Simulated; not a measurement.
# CHNO: ladder of basis sets in Python

How does the energy of CHNO converge with the basis? A script is to give a ladder of basis sets; the system is CHNO. SMILES: N#CO.

Computed with an electronic-structure code, driven from Python. The levels of theory stand in the script.

## 1. Starting point

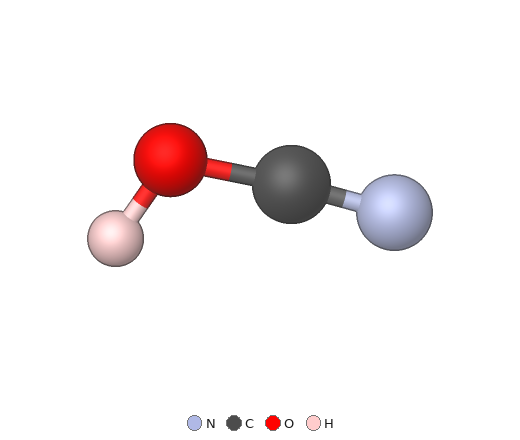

The starting structure, viewed from a chosen angle; nitrogen light blue, carbon dark grey, oxygen red, hydrogen pink.

Input file chno.xyz:

```xyz
4

N    -1.31030   -0.21160    0.88600
C    -0.45690    0.11040    0.20900
O     0.56410    0.40110   -0.55750
H     1.25870   -0.36030   -0.55780
```

## 2. The script

The input, run_basis.py:

```python
"""Basis-set convergence for CHNO."""

import dft

XC = "pbe0"
VDW = "d3bj"


def main() -> None:
    mol = dft.Crystal.molecule_from_extxyz("chno.xyz")

    calc = mol.calculation().functional(XC, dispersion=VDW)

    energies = {}
    for basis in ["STO-3G", "6-31G", "6-31G*", "def2-SVP", "def2-SVPD", "def2-TZVP", "def2-TZVPP"]:
        r = calc.basis(gaussian=basis).run(threads=1).report
        size = r["n_frozen"] + r["n_occupied"][0] + r["n_virtual"][0]
        energies[basis] = (r["reference_energy_ev"] / 27.211386246, r["free_energy_ev"] / 27.211386246)
        print(f"{basis:14s} {size:4d} orbitals  reference {energies[basis][0]:14.6f} Ha  total {energies[basis][1]:14.6f} Ha")

    last = energies["def2-TZVPP"][1]
    for basis, (_, total) in energies.items():
        print(f"{basis:14s} lies {27.211386 * (total - last):9.4f} eV above def2-TZVPP")


if __name__ == "__main__":
    main()
```

## 3. What the engine is handed

The engine receives this input (first run):

```yaml
crystal:
  periodic: [false, false, false]
  atoms:
    - { symbol: "N", position_ang: [-1.3103, -0.2116, 0.886] }
    - { symbol: C, position_ang: [-0.4569, 0.1104, 0.209] }
    - { symbol: O, position_ang: [0.5641, 0.4011, -0.5575] }
    - { symbol: H, position_ang: [1.2587, -0.3603, -0.5578] }
basis:
  gaussian:
    orbitals: STO-3G
hamiltonian:
  xc: pbe0
  dispersion: d3bj
```

## 4. Running it

Run with:

```sh
$ python run_basis.py
```

The log of the run:

```text
STO-3G           16 orbitals  reference    -166.199208 Ha  total    -166.200441 Ha
6-31G            29 orbitals  reference    -168.372001 Ha  total    -168.373234 Ha
6-31G*           47 orbitals  reference    -168.438483 Ha  total    -168.439716 Ha
def2-SVP         47 orbitals  reference    -168.317035 Ha  total    -168.318267 Ha
def2-SVPD        71 orbitals  reference    -168.329733 Ha  total    -168.330965 Ha
def2-TZVP        99 orbitals  reference    -168.515601 Ha  total    -168.516833 Ha
def2-TZVPP      107 orbitals  reference    -168.516951 Ha  total    -168.518184 Ha
STO-3G         lies   63.0690 eV above def2-TZVPP
6-31G          lies    3.9443 eV above def2-TZVPP
6-31G*         lies    2.1352 eV above def2-TZVPP
def2-SVP       lies    5.4400 eV above def2-TZVPP
def2-SVPD      lies    5.0945 eV above def2-TZVPP
def2-TZVP      lies    0.0368 eV above def2-TZVPP
def2-TZVPP     lies    0.0000 eV above def2-TZVPP
```

Wall time 4.7 s (1 thread of Arm Neoverse V2, shared host); peak memory 0.19 GiB.

## 5. Inputs of later runs

The engine's inputs for some of the other runs:

Run 3, against run 1:

```diff
@@ -10 +10 @@
-    orbitals: STO-3G
+    orbitals: "6-31G*"
```

Run 5, against run 1:

```diff
@@ -10 +10 @@
-    orbitals: STO-3G
+    orbitals: def2-SVPD
```

Run 7, against run 1:

```diff
@@ -10 +10 @@
-    orbitals: STO-3G
+    orbitals: def2-TZVPP
```

## 6. Run by run

The 7 runs, in the order started:

```csv
run,basis,energy (eV),SCF cycles,CPU time (s)
1,STO-3G,-4522.5444,13,0.24
2,6-31G,-4581.6691,14,0.34
3,6-31G*,-4583.4782,14,0.45
4,def2-SVP,-4580.1734,15,0.47
5,def2-SVPD,-4580.5189,16,0.77
6,def2-TZVP,-4585.5766,15,0.96
7,def2-TZVPP,-4585.6134,15,1
```

## 7. Outcome

| quantity | value |
| --- | --- |
| runs compared | 7 |
| change of the total from set to set | -59.125, -1.809, +3.305, -0.346, -5.058, -0.037 eV |

**Reading.** Against STO-3G: 6-31G -2172.8 mHa, 6-31G* -2239.3 mHa, def2-SVP -2117.8 mHa, def2-SVPD -2130.5 mHa, def2-TZVP -2316.4 mHa and def2-TZVPP -2317.7 mHa. The last step alone is -1.35 mHa (these two sets differ little on atoms other than hydrogen). What to keep in mind:
- The drop along the ladder measures the basis error, and is no property of the molecule.
- The geometry is a force-field or estimated start, not a minimum of this method, and the last set is no limit. Much of the fall in a total is atomic energy, which cancels in bond and reaction energies.
- Total less reference energy is the dispersion correction.
- Totals across families of basis sets mostly measure their core functions.
